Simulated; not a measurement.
# Pd(111) / 6.0 Å vacuum / Pt(111): current against voltage, part 2 of 2

Do two unlike metals across vacuum rectify? Test case: Pd(111) / 6.0 Å vacuum / Pt(111).

unnamed code; plane-wave DFT, PBE, PAW files; density and current solved under bias between two reservoirs (Landauer), atoms on ideal sites; PAW set soft_1 (the session's first sound run).

So far. Step 2 (Current against voltage): The biased cycles converged, and the potential of a lead differs from one period to the next by at most 29 meV, within some hundredths of an eV as wanted.

**4. The same junction, with changed settings: output.current_voltage.temperature = 1000.0**

The run is repeated with changed settings as a check of sensitivity.

This step: plane-wave DFT, PBE, PAW files; density and current solved under bias between two reservoirs (Landauer), atoms on ideal sites; changed: output.current_voltage.temperature = 1000.0; PAW set soft_1.

Contents of input.yaml:

```yaml
crystal:
  lattice:
    - [2.7505039575, 0.0, 0.0]
    - [-1.3752519787, 2.3820063004, 0.0]
    - [0.0, 0.0, 65.4743699728]
  atoms:
    - { symbol: Pd, position: [0.0, 0.0, 0.1069120635] }
    - { symbol: Pd, position: [0.3333333333, 0.6666666667, 0.141212158] }
    - { symbol: Pd, position: [0.6666666667, 0.3333333333, 0.1755122525] }
    - { symbol: Pd, position: [0.0, 0.0, 0.209812347] }
    - { symbol: Pd, position: [0.3333333333, 0.6666666667, 0.2441124415] }
    - { symbol: Pd, position: [0.6666666667, 0.3333333333, 0.278412536] }
    - { symbol: Pd, position: [0.0, 0.0, 0.3127126305] }
    - { symbol: Pd, position: [0.3333333333, 0.6666666667, 0.347012725] }
    - { symbol: Pd, position: [0.6666666667, 0.3333333333, 0.3813128195] }
    - { symbol: Pd, position: [0.0, 0.0, 0.415612914] }
    - { symbol: Pd, position: [0.3333333333, 0.6666666667, 0.4499130085] }
    - { symbol: Pt, position: [0.0, 0.0, 0.54155192] }
    - { symbol: Pt, position: [0.3333333333, 0.6666666667, 0.5767055217] }
    - { symbol: Pt, position: [0.6666666667, 0.3333333333, 0.6118591233] }
    - { symbol: Pt, position: [0.0, 0.0, 0.647012725] }
    - { symbol: Pt, position: [0.3333333333, 0.6666666667, 0.6821663266] }
    - { symbol: Pt, position: [0.6666666667, 0.3333333333, 0.7173199283] }
    - { symbol: Pt, position: [0.0, 0.0, 0.7524735299] }
    - { symbol: Pt, position: [0.3333333333, 0.6666666667, 0.7876271316] }
    - { symbol: Pt, position: [0.6666666667, 0.3333333333, 0.8227807332] }
    - { symbol: Pt, position: [0.0, 0.0, 0.8579343349] }
    - { symbol: Pt, position: [0.3333333333, 0.6666666667, 0.8930879365] }
kpoints:
  mp_grid: { grid: [8, 8, 1] }
hamiltonian:
  xc: pbe
  pseudopotentials: { kind: paw, paw: { folder: soft_1 } }
scf:
  occupations: { method: fermi_dirac, width: 0.1 }
  max_iter: 80
output:
  current_voltage:
    leads: [[4, 5], [15, 16]]
    bias: [0.5, -0.5, 1.0, -1.0]
    kmesh: [18, 18]
    de: 0.036
    electrode_ends: [10, 11]
    temperature: 1000.0
  write_potential: true
  write_density: true
  volumetric_format: npy
```

Launch:

```console
dft run input.yaml --threads 4 --pin off --max-ram 15360MiB --backend cpu --events-out ev --progress --plain --runs-dir out
```

Numbers of over 12 decimals in the logs are rounded to 6 here.

Output:

```text
[...]
Crystal: 22 atoms, lattice volume = 428.970 Å³
Basis set: ecut = 420 eV, 8373 PW (Γ)
Bands: 238, of which v1, the nominal top of the filled ones, is band 198 counted from 1 (197 counted from 0)
Symmetry: 6 space group operations
[...]
k-points: 10 of 64 (time reversal used)
[...]
SCF iter   1: F=—  HF=-214500.046439 eV  |F-HF|=—  |Δ(HF+E_count)|=         —  Δρ=1.72e-1  dr2=1.19e4  ethr=3.10e-3  ⟨swp⟩=6.2  Hψ=8818  notcnv=0  defer=42
[...]
SCF iter  15: F=-214471.656649 eV  HF=-214471.656649 eV  |F-HF|=7.67e-8  |Δ(HF+E_count)|=  8.73e-10  Δρ=8.02e-7  dr2=7.63e-8  ethr=2.53e-11  ⟨swp⟩=11.8  Hψ=8601  notcnv=0
SCF 1 converged in 15 iterations: F = -214471.656649 eV  dr2 = 7.63e-8
[...]
bias +0 V, iteration  1: dr2 1.97e-1 eV, mean Fermi level 15.2021 eV
bias +0 V, iteration  2: dr2 2.48e-2 eV, mean Fermi level 15.1998 eV
bias +0 V, iteration  3: dr2 9.88e-3 eV, mean Fermi level 15.2043 eV
bias +0 V, iteration  4: dr2 1.08e-3 eV, mean Fermi level 15.2024 eV
bias +0 V, iteration  5: dr2 5.74e-4 eV, mean Fermi level 15.2027 eV
bias +0 V, iteration  6: dr2 2.34e-5 eV, mean Fermi level 15.2027 eV
bias +0 V, iteration  7: dr2 1.05e-5 eV, mean Fermi level 15.2027 eV
bias +0 V, iteration  8: dr2 6.06e-7 eV, mean Fermi level 15.2026 eV
bias +0 V, iteration  9: dr2 4.07e-7 eV, mean Fermi level 15.2027 eV
bias +0 V, iteration 10: dr2 4.52e-7 eV, mean Fermi level 15.2027 eV
bias +0 V, iteration 11: dr2 8.36e-8 eV, mean Fermi level 15.2027 eV
bias +0.5 V, iteration  1: dr2 2.18e3 eV, mean Fermi level 15.2314 eV
bias +0.5 V, iteration  2: dr2 6.12e2 eV, mean Fermi level 15.1998 eV
bias +0.5 V, iteration  3: dr2 2.13e2 eV, mean Fermi level 15.2102 eV
bias +0.5 V, iteration  4: dr2 3.86e-1 eV, mean Fermi level 15.2090 eV
bias +0.5 V, iteration  5: dr2 3.80e-3 eV, mean Fermi level 15.2061 eV
bias +0.5 V, iteration  6: dr2 1.29e-2 eV, mean Fermi level 15.2049 eV
bias +0.5 V, iteration  7: dr2 1.97e-4 eV, mean Fermi level 15.2050 eV
bias +0.5 V, iteration  8: dr2 2.35e-4 eV, mean Fermi level 15.2049 eV
bias +0.5 V, iteration  9: dr2 2.01e-6 eV, mean Fermi level 15.2049 eV
bias +0.5 V, iteration 10: dr2 6.69e-7 eV, mean Fermi level 15.2049 eV
bias +0.5 V, iteration 11: dr2 4.90e-7 eV, mean Fermi level 15.2049 eV
bias +0.5 V, iteration 12: dr2 7.57e-8 eV, mean Fermi level 15.2049 eV
bias -0.5 V, iteration  1: dr2 1.49e-3 eV, mean Fermi level 15.2005 eV
bias -0.5 V, iteration  2: dr2 1.33e-4 eV, mean Fermi level 15.2006 eV
bias -0.5 V, iteration  3: dr2 1.43e-5 eV, mean Fermi level 15.2010 eV
bias -0.5 V, iteration  4: dr2 4.57e-6 eV, mean Fermi level 15.2010 eV
bias -0.5 V, iteration  5: dr2 4.88e-7 eV, mean Fermi level 15.2010 eV
bias -0.5 V, iteration  6: dr2 1.89e-7 eV, mean Fermi level 15.2010 eV
bias -0.5 V, iteration  7: dr2 3.67e-8 eV, mean Fermi level 15.2010 eV
bias +1 V, iteration  1: dr2 1.94e-3 eV, mean Fermi level 15.2060 eV
bias +1 V, iteration  2: dr2 3.14e-3 eV, mean Fermi level 15.2073 eV
bias +1 V, iteration  3: dr2 6.67e-4 eV, mean Fermi level 15.2072 eV
bias +1 V, iteration  4: dr2 5.12e-4 eV, mean Fermi level 15.2073 eV
bias +1 V, iteration  5: dr2 5.04e-5 eV, mean Fermi level 15.2074 eV
bias +1 V, iteration  6: dr2 7.29e-5 eV, mean Fermi level 15.2075 eV
bias +1 V, iteration  7: dr2 5.50e-6 eV, mean Fermi level 15.2075 eV
bias +1 V, iteration  8: dr2 7.23e-7 eV, mean Fermi level 15.2075 eV
bias +1 V, iteration  9: dr2 3.11e-7 eV, mean Fermi level 15.2075 eV
bias +1 V, iteration 10: dr2 3.16e-7 eV, mean Fermi level 15.2075 eV
[...]
bias -1 V, iteration  3: dr2 1.19e-3 eV, mean Fermi level 15.1974 eV
bias -1 V, iteration  4: dr2 1.19e-3 eV, mean Fermi level 15.1973 eV
bias -1 V, iteration  5: dr2 4.80e-5 eV, mean Fermi level 15.1972 eV
bias -1 V, iteration  6: dr2 1.30e-5 eV, mean Fermi level 15.1971 eV
bias -1 V, iteration  7: dr2 2.85e-4 eV, mean Fermi level 15.1974 eV
bias -1 V, iteration  8: dr2 8.81e-5 eV, mean Fermi level 15.1975 eV
bias -1 V, iteration  9: dr2 2.13e-5 eV, mean Fermi level 15.1974 eV
bias -1 V, iteration 10: dr2 3.14e-6 eV, mean Fermi level 15.1973 eV
bias -1 V, iteration 11: dr2 7.19e-7 eV, mean Fermi level 15.1973 eV
bias -1 V, iteration 12: dr2 8.13e-7 eV, mean Fermi level 15.1972 eV
bias -1 V, iteration 13: dr2 1.99e-7 eV, mean Fermi level 15.1972 eV
bias -1 V, iteration 14: dr2 2.74e-8 eV, mean Fermi level 15.1972 eV
transmission: 137 of 1369 steps passed
transmission: 274 of 1369 steps passed
[...]
transmission: 1369 of 1369 steps passed
[...]
SCF converged after 15 iterations
Free energy (F): -214471.656649 eV
[...]
Internal energy: -214470.321538 eV  (E = F + TS)
E sigma→0 (E₀):  -214470.989094 eV
Entropy (-TS):   -1.335111 eV (-60.687 meV/atom)
Fermi energy:    15.198573 eV
[...]
--- Band table (eV; the first three rows and the last of 10) ---
  k-point 0: bands = [... 194 lower, 14.2284, 14.2284, 14.3534, 14.3534, 14.4534, 14.4534, 14.5521, 14.6596, ... 36 higher]
  k-point 1: bands = [... 194 lower, 14.0975, 14.1222, 14.2171, 14.2636, 14.2676, 14.3730, 14.4752, 14.5654, ... 36 higher]
  k-point 2: bands = [... 194 lower, 14.2354, 14.3068, 14.4037, 14.4160, 14.5274, 14.6644, 14.6910, 14.7366, ... 36 higher]
  k-point 9: bands = [... 194 lower, 15.1375, 15.1516, 15.2182, 15.2339, 19.3237, 19.3261, 19.4954, 19.5184, ... 36 higher]
--- Current–voltage curve ---
[...]
electrodes : end at 29.46 and 35.46 Å
  density    : 263 bands, filled at a thermal energy of 1.000e-1 eV; current at 1000 K
[...]
+0.5     1.8398e-7           1.4793e-7            1.8403e-7      9.5254e-10     +0.499           5.47e-3           28.6   12
      -0.5    -1.7310e-7          -1.4542e-7           -1.7316e-7      1.9775e-10     -0.499          -5.69e-3           28.3   7
        +1     3.9029e-7           3.5818e-7            3.9037e-7      9.5322e-10     +0.998           1.14e-2           29.2   12
        -1    -4.3657e-7          -3.2784e-7           -4.3636e-7      8.4172e-11     -0.997          -1.14e-2           28.5   14
  At 0 V the conductance is 3.2202e-7 S, 4.9150e12 S/m².
```

Elapsed: 17 min, on 4 threads of Arm Neoverse V2, shared host; peak memory 2.8 GiB; 58 min of CPU time.

Numbers from this step:

```
conductance at 0 V                        : 4.91e12 S/m²
conductance at 0 V per cell               : 0.004156 G₀
current at 0.5 V                          : 1.84e-7 A
current at -0.5 V                         : -1.73e-7 A
current at 1 V                            : 3.90e-7 A
current at -1 V                           : -4.37e-7 A
I/V at the lowest positive bias, per cell : 0.004749 G₀
```

Cell area 6.552 Å². Table of current through one cell, I by bias:

| bias (V) | current through one cell, I (nA) |
| --- | --- |
| -1.000 | -437 |
| -0.500 | -173 |
| 0.000 | 0 |
| 0.500 | 184 |
| 1.000 | 390 |

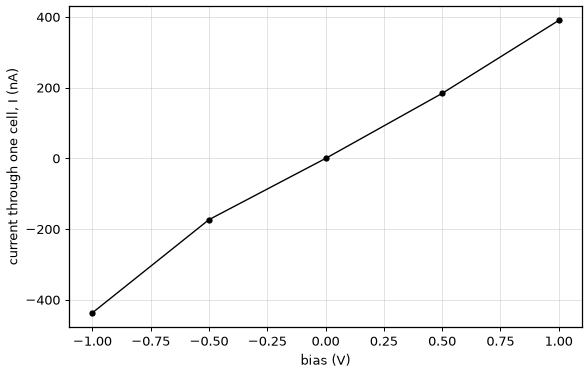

Current through one cell, I against bias.

Curves for up to five of the biases; the window between the two Fermi levels is ±V/2. The transmission per spin, zone mean by energy, zero at the mean Fermi level; read off at these points:

| energy (eV) | 0 V | 0.5 V | -0.5 V | 1 V | -1 V |
| --- | --- | --- | --- | --- | --- |
| -1.250 | - | - | - | 0.00435 | 0.00401 |
| -1.000 | - | 0.00578 | 0.00922 | 0.00307 | 0.00621 |
| -0.792 | 0.00851 | 0.00501 | 0.00528 | 0.00388 | 0.00690 |
| -0.750 | 0.00784 | 0.00967 | 0.00561 | 0.00377 | 0.00622 |
| -0.540 | 0.00488 | 0.00533 | 0.0125 | 0.00446 | 0.00440 |
| -0.500 | 0.00607 | 0.00526 | 0.0107 | 0.00774 | 0.00449 |
| -0.468 | 0.00669 | 0.00515 | 0.00862 | 0.00481 | 0.00461 |
| -0.250 | 0.00514 | 0.00482 | 0.00470 | 0.00475 | 0.00818 |
| 0.000 | 0.00374 | 0.00463 | 0.00426 | 0.00616 | 0.00501 |
| 0.250 | 0.00418 | 0.00446 | 0.00414 | 0.00569 | 0.00519 |
| 0.500 | 0.00524 | 0.00525 | 0.00519 | 0.00426 | 0.00518 |
| 0.750 | 0.00683 | 0.00500 | 0.00681 | 0.00520 | 0.00671 |
| 1.000 | - | 0.00654 | 0.00942 | 0.00695 | 0.00906 |
| 1.044 | - | 0.00688 | 0.00955 | 0.00740 | 0.00908 |
| 1.116 | - | 0.00750 | 0.00717 | 0.00800 | 0.00719 |
| 1.250 | - | - | - | 0.00711 | 0.00838 |

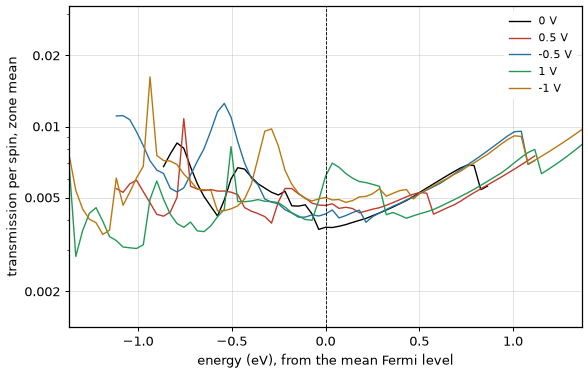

Transmission per spin, zone mean, plotted against energy.

Table of open channels of the leads at 0 V, zone mean by energy, zero at the Fermi level:

| energy (eV) | channels left | channels right |
| --- | --- | --- |
| -0.864 | 1.83 | 1.61 |
| -0.756 | 1.81 | 1.48 |
| -0.648 | 1.74 | 1.52 |
| -0.576 | 1.70 | 1.65 |
| -0.468 | 1.91 | 1.83 |
| -0.360 | 1.96 | 1.78 |
| -0.252 | 2.13 | 1.90 |
| -0.144 | 1.83 | 1.82 |
| -0.036 | 1.43 | 1.67 |
| 0.000 | 1.30 | 1.68 |
| 0.036 | 1.02 | 1.59 |
| 0.144 | 0.910 | 1.30 |
| 0.252 | 0.605 | 1.08 |
| 0.360 | 0.522 | 1.01 |
| 0.468 | 0.540 | 0.75 |
| 0.576 | 0.540 | 0.583 |
| 0.648 | 0.577 | 0.583 |
| 0.756 | 0.577 | 0.620 |
| 0.864 | 0.577 | 0.639 |

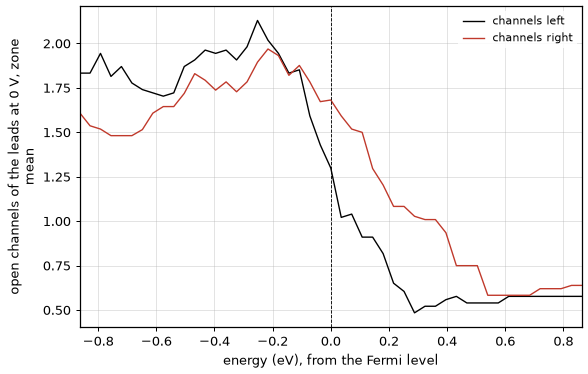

Open channels of the leads at 0 V, zone mean against energy.

Table of Hartree potential energy less that at 0 V, planar mean by z:

```csv
z (Å),0.5 V (eV),-0.5 V (eV),1 V (eV),-1 V (eV)
0,-0.00304,-0.00416,-0.00162,-0.00444
10,0.252,-0.251,0.505,-0.505
20,0.251,-0.251,0.503,-0.505
30,0.253,-0.253,0.506,-0.506
40,-0.248,0.249,-0.495,0.495
50,-0.247,0.248,-0.494,0.494
60,-0.242,0.239,-0.480,0.477
```

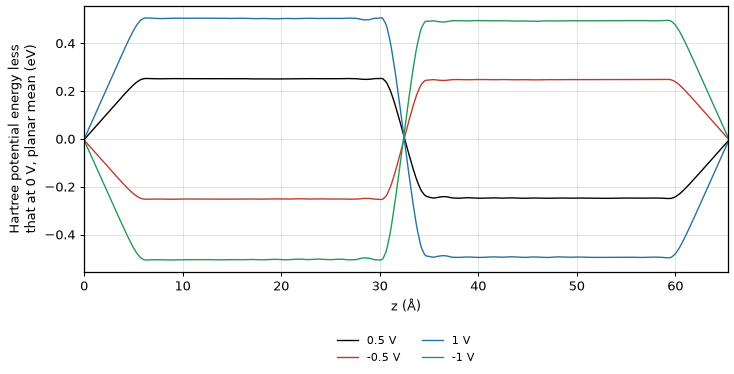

Hartree potential energy less that at 0 V, planar mean, plotted against z.

With the changed settings the conductance at 0 V moves by 9.7 % from the earlier run's 4.5e12 S/m².

**5. Summary of results**

```yaml
conductance_at_0_v: 4.5e12 S/m²
current_density_at_minus_1_v: -6.68e12 A/m²
current_density_at_minus_0p5_v: -2.52e12 A/m²
current_density_at_0p5_v: 2.83e12 A/m²
current_density_at_1_v: 5.99e12 A/m²
voltage_drop_at_1_v: 0.998 V
```

**Reading.** The junction passes 6.0e12 A/m² at 1 V and has a conductance of 4.5e12 S/m² at 0 V. With 0.0038 G0 per surface cell the junction is in the tunnelling regime. 99.8 % of the bias falls between the cuts in the two leads at 1 V, the rest at the reservoirs. From 0.5 to 1 V in size, I/V changes by a factor of 1.1 on the positive branch (near linear) and 1.3 on the negative one (superlinear). The conductance at 0 V is 0.79 times I/V at 0.5 V: the 0 V transmission averaged over ±0.25 eV is 0.0042; the step from there to 0.0048 is the change of the transmission under bias. At ±1 V the two directions differ by 12 % (12 % on the half mesh), too little to show a rectification. On every other k-point the current differs by up to 27 % (at -1 V), so the mesh isn't converged. Spin-orbit coupling is left out, which matters for Pt. Pt(111) is compressed by 0.82 % in plane to fit Pd(111), at its own atomic volume.

[Logs are printed without paths, hosts, clocks, repeated set-up lines and the standing remarks that a program may print on its own settings, such as how far it seeks lower states.]

[Hosts, paths, dates, database ids (printed as entryN), source tags and the programs' standing remarks are cut or masked in the printed files.]
